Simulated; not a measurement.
# Ni on the B site in BAs: how the atoms around it move

Ni on the B site in BAs, a crystal with space group F4̄3m: neutral, in a supercell of 54 atoms whose total spin moment was set to 1 μB. The atoms were relaxed with r²SCAN.

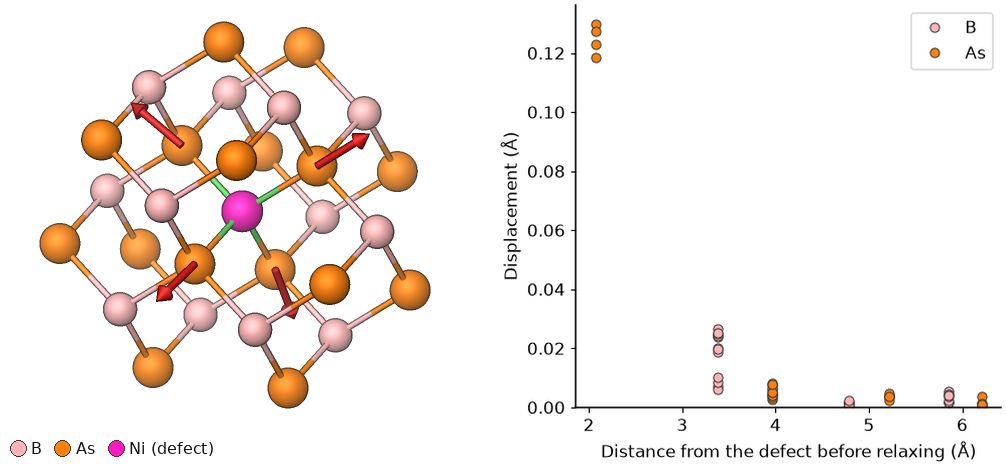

Left: the surroundings of the defect before relaxing, with arrows 12 times as long as the displacements. Right: how far each other atom moves.

The nearest neighbours of the Ni atom are four As. Their distance from it grows from 2.07 to 2.19 Å on average. The largest displacement of another atom is 0.13 Å; beyond 5.1 Å, half the shortest distance between a defect and its periodic image, no atom moves by more than 0.01 Å.

Cost of the run (relaxation of atoms, r2SCAN, spin-polarised, NiB26As27, 54 atoms, k-mesh 2×2×2, cutoff 500 eV): 15 min of wall time on 4 threads of Arm Neoverse V2, shared host.
